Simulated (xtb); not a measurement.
**C2H5F2GaN (SMILES [CH2][N](C)[Ga]([F])[F]): GFN1-xTB**

Aim: the vertical ionisation energy of C2H5F2GaN at GFN1-xTB, from 2 runs. 

The results are computed with xtb 6.7.1.

20 further runs of the same task are left out: 20 set aside as unsound or not needed.

### Step 1. The system as given

The species is C2H5F2GaN (11 atoms), meant as a doublet with charge 0. As SMILES, `[CH2][N](C)[Ga]([F])[F]`. The shape is that of a PBE0-D4/def2-TZVP optimisation. This is one conformer, not always the lowest.

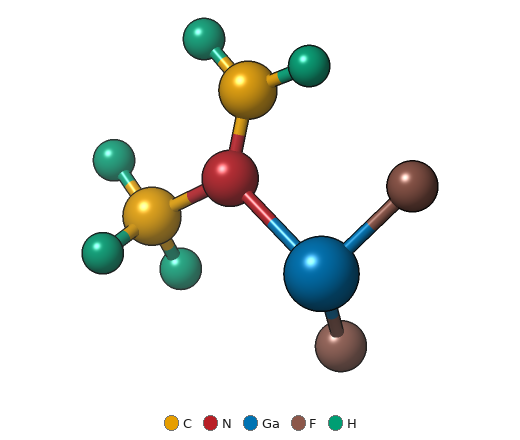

Viewed from a chosen angle; carbon amber, nitrogen red, gallium blue, fluorine brown, hydrogen teal.

### Step 2. Energy and gradient at GFN1-xTB

.CHRG reads:

```
0
```

.UHF reads:

```
1
```

input.xyz reads:

```xyz
11

C     -0.94780000    -0.91980000     0.48300000
N     -0.04770000    -0.07300000     0.22780000
C      1.32500000    -0.46770000     0.00990000
Ga    -0.56660000     1.94560000    -0.02350000
F      0.21300000     2.08840000    -1.62650000
F     -2.32760000     1.61400000    -0.09580000
H     -0.71900000    -1.98380000     0.56820000
H     -1.96910000    -0.56820000     0.60430000
H      1.95900000     0.01950000     0.75370000
H      1.62990000    -0.10380000    -0.97300000
H      1.45080000    -1.55140000     0.07190000
```

Command:

```
xtb input.xyz --grad --gfn 1 | tee out.txt
```

The log of the run:

```text
* xtb version 6.7.1
[...]
          :  # basis functions                  40          :
[...]
          :  # electrons                        35          :
[...]
          :  Hamiltonian                  GFN1-xTB          :
[...]
          :  net charge                          0          :
          :  unpaired electrons                  1          :
[...]
   *** convergence criteria satisfied after 10 iterations ***
[...]
         ::                     SUMMARY                     ::
         :::::::::::::::::::::::::::::::::::::::::::::::::::::
         :: total energy             -21.738132463252 Eh    ::
         :: gradient norm              0.032657432715 Eh/a0 ::
         :: HOMO-LUMO gap              1.036299942965 eV    ::
         ::.................................................::
         :: SCC energy               -21.877142414528 Eh    ::
         :: -> electrostatic           0.076626667878 Eh    ::
         :: repulsion energy           0.142409614098 Eh    ::
         :: dispersion energy         -0.003399662822 Eh    ::
         :: halogen bond corr.         0.000000000000 Eh    ::
         :: add. restraining           0.000000000000 Eh    ::
         :: total charge               0.000000000000 e     ::
         :::::::::::::::::::::::::::::::::::::::::::::::::::::
[...]
        18        1.0000           -0.3425023              -9.3200 (HOMO)
        19                         -0.3044190              -8.2837 (LUMO)
[...]
     #   Z sym  total        # sym  WBO       # sym  WBO       # sym  WBO
 ---------------------------------------------------------------------------
     1   6      3.947 --     2      1.903     7      0.969     8      0.964
     2   7      3.395 --     1      1.903     3      0.988     4      0.427
     3   6      3.963 --     2      0.988    11      0.984     9      0.971
                            10      0.966
     4  31      2.371 --     5      0.955     6      0.935     2      0.427
     5   9      1.064 --     4      0.955
     6   9      1.055 --     4      0.935
     7   1      1.006 --     1      0.969
     8   1      1.016 --     1      0.964
     9   1      1.009 --     3      0.971
    10   1      1.007 --     3      0.966
    11   1      1.004 --     3      0.984
 ---------------------------------------------------------------------------
[...]
          | TOTAL ENERGY              -21.738132463252 Eh   |
          | GRADIENT NORM               0.032657432715 Eh/α |
          | HOMO-LUMO GAP               1.036299942965 eV   |
           -------------------------------------------------
[...]
```

Standard error:

```text
normal termination of xtb
```

Run time: 0.026 s. Hardware: 1 thread of Arm Neoverse V1, shared host.

### Step 3. The singlet cation at the same level

xcontrol reads:

```
$chrg 1
$spin 0
$end
```

in.coord reads:

```
$coord angs
    -0.9478000    -0.9198000     0.4830000  C
    -0.0477000    -0.0730000     0.2278000  N
     1.3250000    -0.4677000     0.0099000  C
    -0.5666000     1.9456000    -0.0235000  Ga
     0.2130000     2.0884000    -1.6265000  F
    -2.3276000     1.6140000    -0.0958000  F
    -0.7190000    -1.9838000     0.5682000  H
    -1.9691000    -0.5682000     0.6043000  H
     1.9590000     0.0195000     0.7537000  H
     1.6299000    -0.1038000    -0.9730000  H
     1.4508000    -1.5514000     0.0719000  H
$end
```

Command:

```
xtb in.coord --json -I xcontrol --gfn 1 --grad | tee xtb.out
```

The log of the run:

```text
* xtb version 6.7.1
[...]
          :  # basis functions                  40          :
[...]
          :  # electrons                        34          :
[...]
          :  Hamiltonian                  GFN1-xTB          :
[...]
          :  net charge                          1          :
          :  unpaired electrons                  0          :
[...]
   *** convergence criteria satisfied after 12 iterations ***
[...]
         ::                     SUMMARY                     ::
         :::::::::::::::::::::::::::::::::::::::::::::::::::::
         :: total energy             -21.276211189854 Eh    ::
         :: gradient norm              0.070987603933 Eh/a0 ::
         :: HOMO-LUMO gap              2.421641297367 eV    ::
         ::.................................................::
         :: SCC energy               -21.415221141130 Eh    ::
         :: -> electrostatic           0.143915229664 Eh    ::
         :: repulsion energy           0.142409614098 Eh    ::
         :: dispersion energy         -0.003399662822 Eh    ::
         :: halogen bond corr.         0.000000000000 Eh    ::
         :: add. restraining           0.000000000000 Eh    ::
         :: total charge               1.000000000000 e     ::
         :::::::::::::::::::::::::::::::::::::::::::::::::::::
[...]
        17        2.0000           -0.6713403             -18.2681 (HOMO)
        18                         -0.5823467             -15.8465 (LUMO)
[...]
     #   Z sym  total        # sym  WBO       # sym  WBO       # sym  WBO
 ---------------------------------------------------------------------------
     1   6      3.904 --     2      1.859     7      0.947     8      0.941
     2   7      3.529 --     1      1.859     3      0.947     4      0.576
     3   6      3.929 --    11      0.968     9      0.948     2      0.947
                            10      0.944
     4  31      2.921 --     5      1.081     6      1.055     2      0.576
     5   9      1.276 --     4      1.081
     6   9      1.260 --     4      1.055
     7   1      0.992 --     1      0.947
     8   1      0.999 --     1      0.941
     9   1      0.994 --     3      0.948
    10   1      0.993 --     3      0.944
    11   1      0.992 --     3      0.968
 ---------------------------------------------------------------------------
[...]
          | TOTAL ENERGY              -21.276211189854 Eh   |
          | GRADIENT NORM               0.070987603933 Eh/α |
          | HOMO-LUMO GAP               2.421641297367 eV   |
           -------------------------------------------------
[...]
```

Standard error:

```text
normal termination of xtb
```

Wall time 0.026 s (1 thread of Arm Neoverse V1, shared host).

### Step 4. Summary of results

Level: GFN1-xTB.

| quantity | value |
| --- | --- |
| doublet C2H5F2GaN: total energy | -21.73813 Eh |
| doublet C2H5F2GaN: dipole moment | 6.96 D |
| doublet C2H5F2GaN: HOMO energy (partly filled) | -9.32 eV |
| doublet C2H5F2GaN: LUMO energy | -8.28 eV |
| doublet C2H5F2GaN: dispersion energy | -8.93 kJ/mol |
| doublet C2H5F2GaN: largest force on an atom | 1.385 eV/Å |
| singlet cation: total energy | -21.27621 Eh |
| singlet cation: HOMO energy | -18.27 eV |
| singlet cation: LUMO energy | -15.85 eV |
| singlet cation: HOMO–LUMO gap | 2.42 eV |
| singlet cation: dispersion energy | -8.93 kJ/mol |
| singlet cation: largest force on an atom | 2.665 eV/Å |
| vertical ionisation energy (to the singlet cation) | 12.570 eV |

The vertical ionisation energy comes to 12.57 eV (290 kcal/mol). The largest force (doublet C2H5F2GaN) is 1.38 eV/Å: the shape isn't a stationary point for this species at this level. Only the singlet of the ionised species was computed; a triplet could lie lower. xTB total energies overstate such differences by several eV unless an empirical shift is taken off; none is applied here. Mulliken charges (doublet C2H5F2GaN) run from -0.39 on F6 to +0.50 on Ga4.
